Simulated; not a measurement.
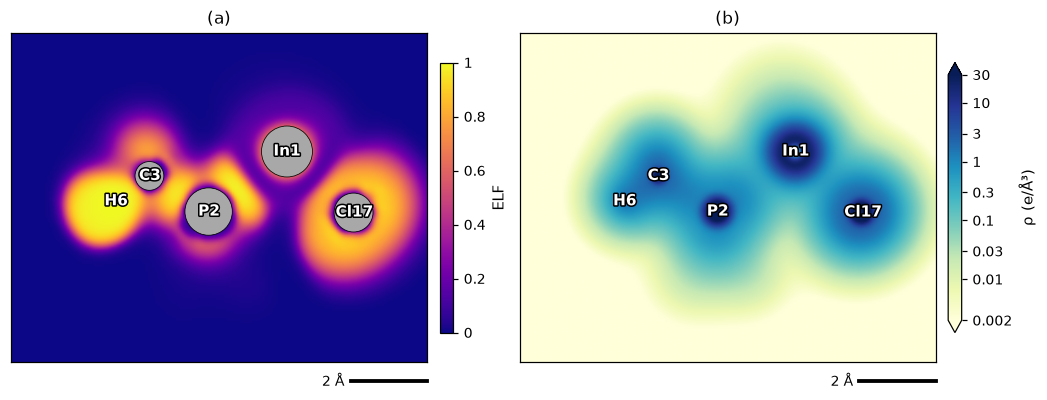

Figure. C3H9Cl3InP. (a) ELF; (b) electron density on the plane of atoms P2, In1 and Cl17. Grey discs cover the atomic cores in the ELF map.

Geometry: PBE0-D4/def2-SVP; core potentials replace the inner electrons of In.

All numbers below come from RKS PBE0-D4/def2-TZVP.

```yaml
atoms:
  - { symbol: In, position_ang: [0.0214, 0.0154, -2.4347] }
  - { symbol: P, position_ang: [0.0021, -0.0039, 0.1501] }
  - { symbol: C, position_ang: [0.6934, 1.5326, 0.8294] }
  - { symbol: C, position_ang: [-1.6884, -0.1686, 0.7942] }
  - { symbol: C, position_ang: [0.9763, -1.3820, 0.8225] }
  - { symbol: H, position_ang: [0.6616, 1.5467, 1.9294] }
  - { symbol: H, position_ang: [0.1180, 2.3785, 0.4246] }
  - { symbol: H, position_ang: [1.7334, 1.6298, 0.4841] }
  - { symbol: H, position_ang: [-2.2836, 0.6817, 0.4293] }
  - { symbol: H, position_ang: [-2.1258, -1.0923, 0.3867] }
  - { symbol: H, position_ang: [-1.7087, -0.1950, 1.8942] }
  - { symbol: H, position_ang: [0.5459, -2.3251, 0.4544] }
  - { symbol: H, position_ang: [2.0034, -1.3008, 0.4364] }
  - { symbol: H, position_ang: [0.9862, -1.3800, 1.9230] }
  - { symbol: Cl, position_ang: [2.3521, 0.0294, -2.8349] }
  - { symbol: Cl, position_ang: [-1.1509, 2.0344, -2.8190] }
  - { symbol: Cl, position_ang: [-1.1364, -2.0006, -2.8698] }
```

### Interpret the plot.

The section cuts through In, P, C, H and Cl sites.
C–P (1.82 Å): ρ at the midpoint is about 1.2 e/Å³; the ELF peaks at about 0.95 between the atoms (localised, covalent bonding).
In–Cl (2.37 Å): ρ at the midpoint is about 0.55 e/Å³; the ELF peaks at about 0.85 in the valence shell of Cl, 0.8 Å from its nucleus, and drops to about 0.15 between the two atoms.
In–P (2.58 Å): ρ at the midpoint is about 0.46 e/Å³; the ELF peaks at about 1 in the valence shell of P, 1.0 Å from its nucleus, and drops to about 0.15 between the two atoms.
C–H (1.10 Å): ρ at the midpoint is about 2 e/Å³; the ELF climbs to about 1 towards the hydrogen, as it does in any bond to H (a covalent bond by its length).
The ELF also peaks beside Cl17, away from the bonds: lone-pair regions.

Run time: the PBE0-D4/def2-TZVP single point behind this (17 atoms in its input) took 42 s of wall time on 4 threads of Intel Xeon at 2.5 GHz. The command was `dft run in.yaml --threads 4 --pin off --events-out ev --progress --plain --max-ram 4787MiB`. The host was shared, so the time is rough. The program was a development build.
